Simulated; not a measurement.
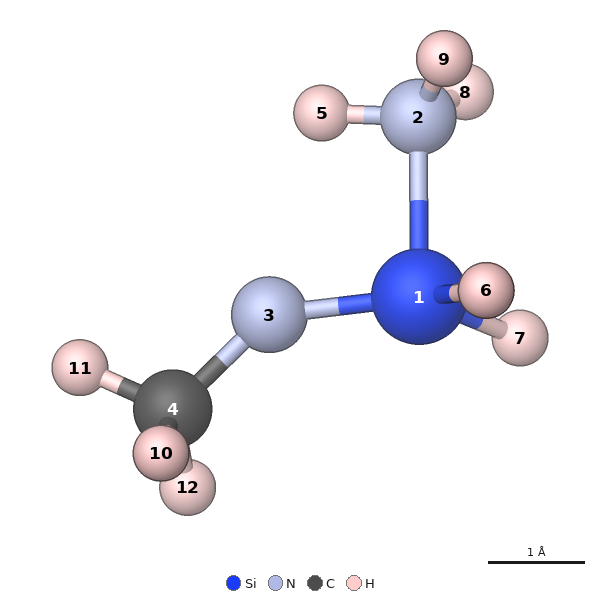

Orthographic view. Atoms fade into the background with distance from the viewer. Computed geometry: PBE0-D4/def2-TZVP optimisation.

Give the geometry as a Z-matrix, atoms in numerical order, with these reference atoms: 2 to 1; 3 to 1, 2; 4 to 3, 1, 2; 5 to 2, 1, 3; 6 to 1, 3, 4; 7 to 1, 6, 2; 8 to 2, 5, 3; 9 to 2, 8, 5; 10 to 4, 3, 1; 11 to 4, 10, 3; 12 to 4, 11, 10.

```
Si 
N    1   1.933
N    1   1.600   2    94.8
C    3   1.421   1   141.6   2   179.1
H    2   1.027   1    94.3   3     0.8
H    1   1.506   3   125.2   4   -77.0
H    1   1.506   6   104.8   2   101.3
H    2   1.015   5   110.5   3   118.5
H    2   1.015   8   109.5   5  -122.1
H    4   1.101   3   113.6   1    61.9
H    4   1.099  10   105.9   3  -121.7
H    4   1.101  11   105.9  10   112.8
```

Time and hardware: the PBE0-D4/def2-TZVP run behind this (12 atoms in its input) took 32 s of wall time on 4 threads of Arm Neoverse V2. The host was shared, and the program was a development build.
